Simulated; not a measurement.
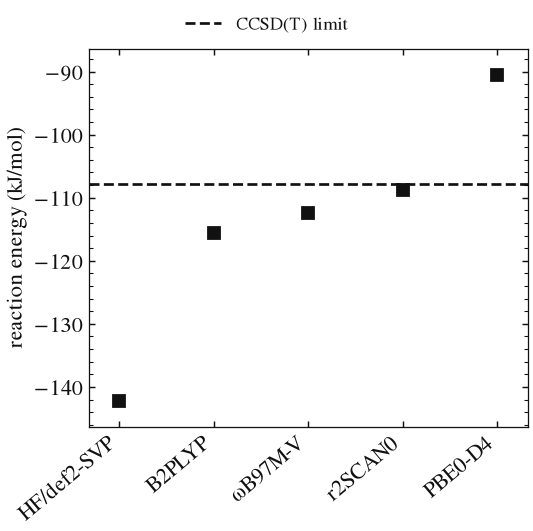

Electronic reaction energy of C₂H₁₁NSi₂ (CC[SiH](N)[SiH3]) + CdHOCl ([OH][Cd][Cl]) → CdSiH₃OCl ([SiH3][O][Cd][Cl]) + C₂H₉NSi (CC[SiH2]N) (SMILES in brackets) at several levels (functionals in def2-TZVPP unless a basis is named), isolated molecules at PBE0-D4 triple-zeta geometries, minima by their frequencies, no zero-point or thermal terms. The line is frozen-core CCSD(T) at the basis limit (MP2 extrapolated from triple and quadruple zeta, plus CCSD(T) less MP2 in a smaller set). B2PLYP holds a correlation term that converges slowly with the basis, so part of the distance to the limit is basis error. No dispersion term is added to B2PLYP and r2SCAN0. The distance of HF/def2-SVP to the limit includes basis error. Core potentials past Kr. The limit lies 4.1 kJ/mol from CCSD(T)/def2-TZVPP, so the line itself is uncertain by a part of that.

### What range do the values span, the line included?

From −142.2 kJ/mol (HF/def2-SVP) to −90.5 kJ/mol (PBE0-D4).

### Give the values.

| level | kJ/mol | less CCSD(T) limit |
| --- | --- | --- |
| HF/def2-SVP | −142.2 | −34.4 |
| B2PLYP | −115.6 | −7.8 |
| ωB97M-V | −112.5 | −4.6 |
| r2SCAN0 | −108.7 | −0.9 |
| PBE0-D4 | −90.5 | 17.3 |
| CCSD(T) limit | −107.8 | 0.0 |

Note: outer-core shells are correlated without core-valence functions, which makes the correlated values less sure; one conformer of each flexible molecule.
